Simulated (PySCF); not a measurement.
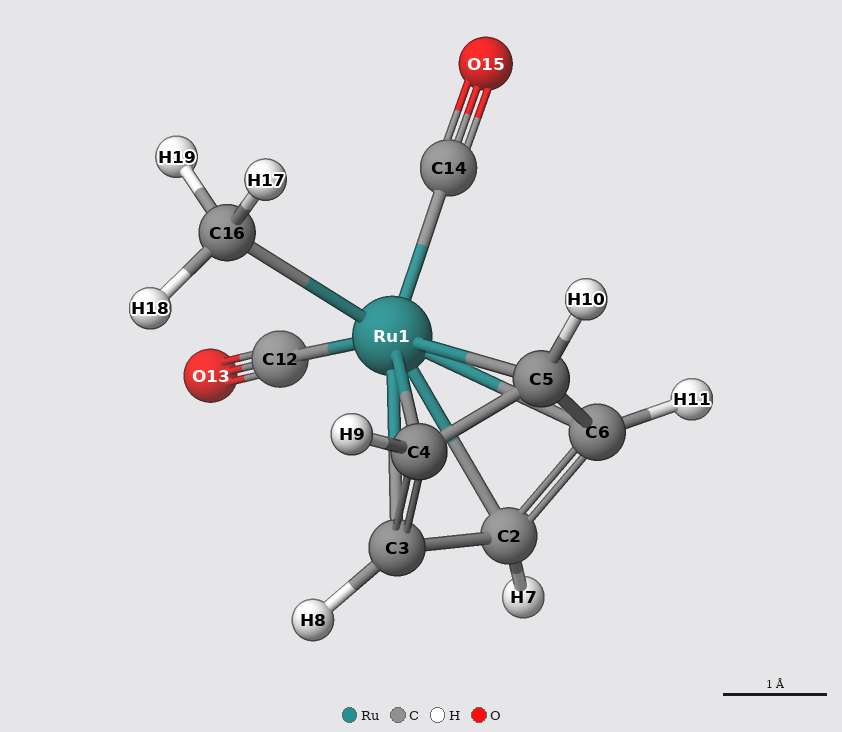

Numbered structure. Charge 0, singlet. Computed geometry: PBE0-D3(BJ)/def2-SVP optimisation. No frequency run is at hand to confirm it as a minimum.

Give the bond lengths. Leave out bonds to hydrogen.

| bond | length (Å) |
| --- | --- |
| Ru1–C2 | 2.267 |
| Ru1–C3 | 2.266 |
| Ru1–C4 | 2.273 |
| Ru1–C5 | 2.263 |
| Ru1–C6 | 2.265 |
| Ru1–C12 | 1.847 |
| Ru1–C14 | 1.846 |
| Ru1–C16 | 2.123 |
| C2–C3 | 1.437 |
| C2–C6 | 1.416 |
| C3–C4 | 1.420 |
| C4–C5 | 1.421 |
| C5–C6 | 1.436 |
| C12–O13 | 1.149 |
| C14–O15 | 1.149 |

Run time: the PBE0-D3(BJ)/def2-SVP geometry optimisation behind this (19 atoms in its input) took 7 min of wall time on one thread of Intel Xeon 6975P-C, with a peak memory of 1.1 GiB. The host was shared, so the time is rough.
